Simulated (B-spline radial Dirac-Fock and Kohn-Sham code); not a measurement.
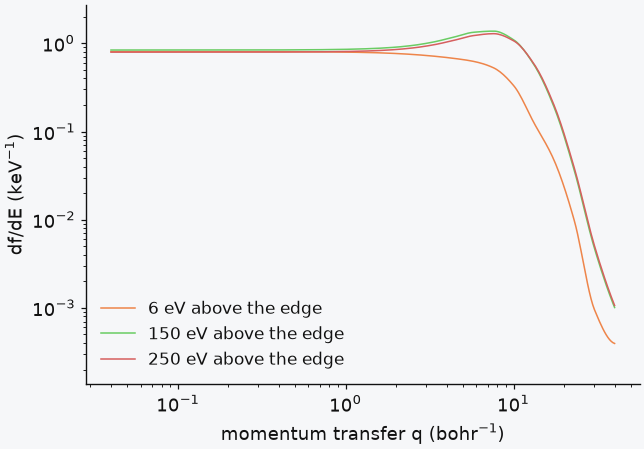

Fig. 1. The generalised oscillator strength of one subshell against momentum transfer, at the energies in the key. System: neutral Mt, N3 (4p3/2) edge at 1836.9 eV (a computed orbital energy). Computed with a radial B-spline solver: first Born approximation, a Dirac–Hartree–Slater potential with a Latter tail, continuum alone (no white lines).

Summarise the result.

At 250 eV above the edge the optical limit (small q) is 0.795 keV⁻¹; the strength rises to 1.29 keV⁻¹ at q ≈ 7.6 bohr⁻¹ and has dropped to half near q ≈ 13 bohr⁻¹. At 6 eV above the edge the optical limit is 0.807 keV⁻¹.
